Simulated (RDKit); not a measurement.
# One shape, several levels: CH6ClNSi (SMILES NC[SiH2]Cl)

We compute a comparison of 3 runs (MMFF94, UFF, extended Hückel) of CH6ClNSi. The job is set up through a Python script.

Program for the calculation: RDKit 2026.09.1.

1 further run of the same task is left out (set aside as unsound or not needed).

**1. Starting point**

CH6ClNSi: 10 atoms, total charge 0, spin state singlet. As SMILES, `NC[SiH2]Cl`. The coordinates come from a GFN2-xTB relaxation. This is one conformer, not always the lowest.

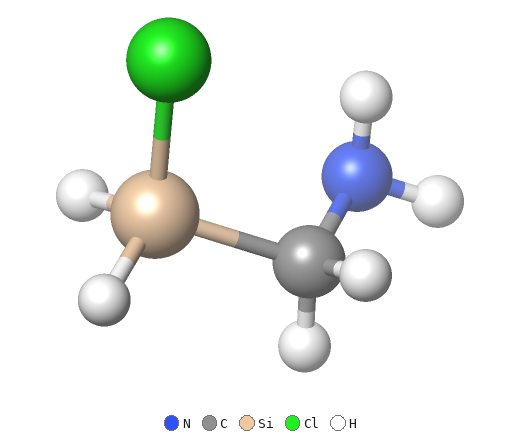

Viewed from a chosen angle; nitrogen blue, carbon grey, silicon light orange, chlorine green, hydrogen white.

**2. A single-point energy at MMFF94 (run 1)**

mol.sdf reads:

```

     RDKit          3D

 10  9  0  0  0  0  0  0  0  0999 V2000
   -1.4392    0.3756    0.1734 N   0  0  0  0  0  0  0  0  0  0  0  0
   -0.3109    0.0290   -0.6841 C   0  0  0  0  0  0  0  0  0  0  0  0
    1.1325   -0.5915    0.4000 Si  0  0  0  0  0  4  0  0  0  0  0  0
    1.7279    0.9394    1.5723 Cl  0  0  0  0  0  0  0  0  0  0  0  0
   -2.2371    0.6688   -0.3803 H   0  0  0  0  0  0  0  0  0  0  0  0
   -1.1918    1.1472    0.7836 H   0  0  0  0  0  0  0  0  0  0  0  0
    0.0082    0.8592   -1.3354 H   0  0  0  0  0  0  0  0  0  0  0  0
   -0.6396   -0.7745   -1.3460 H   0  0  0  0  0  0  0  0  0  0  0  0
    2.2641   -0.9740   -0.4437 H   0  0  0  0  0  0  0  0  0  0  0  0
    0.6858   -1.6792    1.2603 H   0  0  0  0  0  0  0  0  0  0  0  0
  2  1  1  0
  3  2  1  0
  4  3  1  0
  5  1  1  0
  6  1  1  0
  7  2  1  0
  8  2  1  0
  9  3  1  0
 10  3  1  0
M  END
$$$$
```

run.py reads:

```python
# MMFF94 energy with RDKit
import json
import numpy as np
from rdkit import Chem
from rdkit.Chem import AllChem

m = Chem.MolFromMolFile("mol.sdf", removeHs=False)
symbols = [a.GetSymbol() for a in m.GetAtoms()]
start = m.GetConformer().GetPositions().copy()

props = AllChem.MMFFGetMoleculeProperties(m, mmffVariant="MMFF94")
ff = AllChem.MMFFGetMoleculeForceField(m, props)
e = ff.CalcEnergy()
g = np.array(ff.CalcGrad()).reshape(-1, 3)
print(f"MMFF94 energy {e:.5f} kcal/mol, gradient norm {np.linalg.norm(g):.4f} kcal/mol/angstrom")
print("atom  type  charge   gradient")
for i, a in enumerate(symbols):
    print(f"{a:<2}{i + 1:<3} {props.GetMMFFAtomType(i):4d} {props.GetMMFFPartialCharge(i):8.4f}  " + " ".join(f"{c:9.4f}" for c in g[i]))
names = ["Bond", "Angle", "StretchBend", "Oop", "Torsion", "VdW", "Ele"]
terms = []
for name in names:
    for other in names:
        getattr(props, f"SetMMFF{other}Term")(other == name)
    terms.append(AllChem.MMFFGetMoleculeForceField(m, props).CalcEnergy())
    print(f"{name:<12} {terms[-1]:11.5f} kcal/mol")
json.dump(dict(symbols=symbols, start=start.tolist(), energy=e, gradient=g.tolist(), charges_other=[props.GetMMFFPartialCharge(i) for i in range(len(symbols))], atom_types=[str(props.GetMMFFAtomType(i)) for i in range(len(symbols))], energy_term_names=names, energy_terms=terms), open("results.json", "w"))
```

Started as:

```sh
$ python run.py
```

The program printed:

```text
MMFF94 energy 52.58359 kcal/mol, gradient norm 34.3281 kcal/mol/angstrom
atom  type  charge   gradient
N 1      8  -0.9900     4.6065    2.0680    1.1072
C 2      1   0.1895    -5.8152    5.5127   -1.0023
Si3     19   0.8506    10.4596   -1.0581   18.4052
Cl4     12  -0.3701    -5.8159  -11.8938  -10.0498
H 5     23   0.3600     2.0219   -3.1960    3.1038
H 6     23   0.3600     0.3118   -7.2450   -3.1754
H 7      5   0.0000     2.4234    0.1240   -7.3844
H 8      5   0.0000    -2.6518    3.5917    0.9656
H 9      5  -0.2000    -6.5999    3.2075    4.3588
H 10     5  -0.2000     1.0594    8.8891   -6.3288
Bond             1.61538 kcal/mol
Angle            0.72898 kcal/mol
StretchBend     -0.47327 kcal/mol
Oop              0.00000 kcal/mol
Torsion         -1.54249 kcal/mol
VdW              0.34009 kcal/mol
Ele             51.91491 kcal/mol
```

Wall time 0.14 s (1 thread of AMD EPYC 9R45 (Zen 5), shared host).

**3. The energy at UFF (run 2)**

mol.sdf is that of step 2.

job.py reads:

```python
import json
import numpy as np
from rdkit import Chem
from rdkit.Chem import AllChem

m = Chem.MolFromMolFile("mol.sdf", removeHs=False)
symbols = [a.GetSymbol() for a in m.GetAtoms()]
start = m.GetConformer().GetPositions().copy()

ff = AllChem.UFFGetMoleculeForceField(m)
e = ff.CalcEnergy()
g = np.array(ff.CalcGrad()).reshape(-1, 3)
print(f"UFF energy {e:.5f} kcal/mol, gradient norm {np.linalg.norm(g):.4f} kcal/mol/angstrom")
json.dump(dict(symbols=symbols, start=start.tolist(), energy=e, gradient=g.tolist()), open("results.json", "w"))
```

Started as:

```sh
$ python job.py
```

The program printed:

```text
UFF energy 4.12754 kcal/mol, gradient norm 80.4487 kcal/mol/angstrom
```

Run time: 0.16 s. Hardware: 1 thread of AMD EPYC 9R45 (Zen 5), shared host.

**4. Energy and one-electron properties at extended Hückel (run 3)**

mol.xyz reads:

```xyz
10

N     -1.439220     0.375580     0.173370
C     -0.310900     0.029050    -0.684100
Si     1.132460    -0.591510     0.400000
Cl     1.727940     0.939370     1.572270
H     -2.237120     0.668750    -0.380310
H     -1.191750     1.147230     0.783560
H      0.008250     0.859250    -1.335430
H     -0.639560    -0.774530    -1.345990
H      2.264110    -0.974010    -0.443710
H      0.685780    -1.679180     1.260340
```

ff.py reads:

```python
# eht eht with RDKit
import json
import numpy as np
from rdkit import Chem
from rdkit.Chem import AllChem
from rdkit.Chem import rdDetermineBonds
from rdkit.Chem import rdEHTTools

molecule = Chem.MolFromXYZFile("mol.xyz")
symbols = [a.GetSymbol() for a in molecule.GetAtoms()]
start = molecule.GetConformer().GetPositions().copy()

ok, res = rdEHTTools.RunMol(molecule, keepOverlapAndHamiltonianMatrices=True)
if not ok:
    raise RuntimeError("the extended Hueckel run failed")
eps = np.array(res.GetOrbitalEnergies())
nel = res.numElectrons
homo = (nel + 1) // 2 - 1
print(f"{res.numOrbitals} orbitals, {nel} valence electrons, sum of one-electron energies {res.totalEnergy:.4f} eV")
for i in range(max(0, homo - 5), min(len(eps), homo + 4)):
    print(f"{i + 1:4d} {eps[i]:10.4f} eV", "(HOMO)" if i == homo else "(LUMO)" if i == homo + 1 else "")
q = np.array(res.GetAtomicCharges())
print("Mulliken charges:", " ".join(f"{a}{i + 1}={c:+.3f}" for i, (a, c) in enumerate(zip(symbols, q))))
op = res.GetReducedOverlapPopulationMatrix()
pairs = [(k, i, op[i * (i + 1) // 2 + k]) for i in range(len(symbols)) for k in range(i) if abs(op[i * (i + 1) // 2 + k]) > 0.1]
print("reduced overlap populations above 0.1")
for k, i, p in pairs:
    print(f"  {symbols[k]}{k + 1}-{symbols[i]}{i + 1} {p:7.3f}")
json.dump(dict(symbols=symbols, start=start.tolist(), energy=res.totalEnergy * 23.060548, homo=eps[homo], lumo=eps[homo + 1] if homo + 1 < len(eps) else None, orbital_energies=eps.round(4).tolist(), charges_mulliken=q.tolist(), bond_orders=[[k + 1, i + 1, round(p, 4)] for k, i, p in pairs], nel=nel), open("results.json", "w"))
```

Started as:

```sh
$ python ff.py
```

The program printed:

```text
22 orbitals, 26 valence electrons, sum of one-electron energies -461.1120 eV
   8   -15.1923 eV
   9   -14.6556 eV
  10   -14.2002 eV
  11   -13.6168 eV
  12   -13.3621 eV
  13   -12.3672 eV (HOMO)
  14     0.8876 eV (LUMO)
  15     2.0026 eV
  16     4.3476 eV
Mulliken charges: N1=-0.665 C2=-0.173 Si3=+1.226 Cl4=-0.358 H5=+0.224 H6=+0.228 H7=+0.013 H8=+0.020 H9=-0.260 H10=-0.255
reduced overlap populations above 0.1
  N1-C2   0.657
  C2-Si3   0.665
  Si3-Cl4   0.747
  N1-H5   0.730
  N1-H6   0.732
  C2-H7   0.782
  C2-H8   0.797
  Si3-H9   0.725
  Si3-H10   0.730
```

Wall time 0.16 s (1 thread of AMD EPYC 9R45 (Zen 5), shared host).

Atomic charges (e):

```tsv
atom	Mulliken
N1	-0.665
C2	-0.173
Si3	+1.226
Cl4	-0.358
H5	+0.224
H6	+0.228
H7	+0.013
H8	+0.020
H9	-0.260
H10	-0.255
```

**5. The series**

```tsv
run	level	task	energy (Eh)	largest force (eV/Å)	wall time
1	MMFF94	energy	0.083797	0.919	0.14 s
2	UFF	energy	0.006578	1.554	0.16 s
3	extended Hückel	properties	-16.945554	–	0.16 s
```

**6. Results**

| quantity | value |
| --- | --- |
| run 3: sum of orbital energies | -16.94555 Eh |
| run 3: HOMO energy | -12.37 eV |
| run 3: LUMO energy | 0.89 eV |
| run 3: HOMO–LUMO gap | 13.25 eV |

In words: Force-field and semi-empirical energies have zeros of their own, so their totals don't compare. All runs together took 0.46 s, the longest 0.16 s.
